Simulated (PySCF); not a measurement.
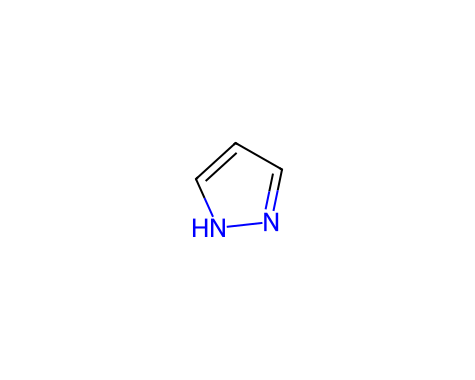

The picture comes from a calculation with PySCF.

A structural formula.

Question: Transcribe the drawing into SMILES.

Answer: c1cn[nH]c1

Question: What is the molecular formula?

Answer: C3H4N2.

Question: An optimisation with PBE0-D3(BJ)/def2-SVP gave a structure of which point group?

Answer: Cs.

Time and hardware: the PBE0-D3(BJ)/def2-SVP geometry optimisation behind this (9 atoms in its input) took 31 s on one thread of Arm Neoverse N1, with a peak memory of 0.38 GiB. The host was shared with other jobs, which can slow a run.
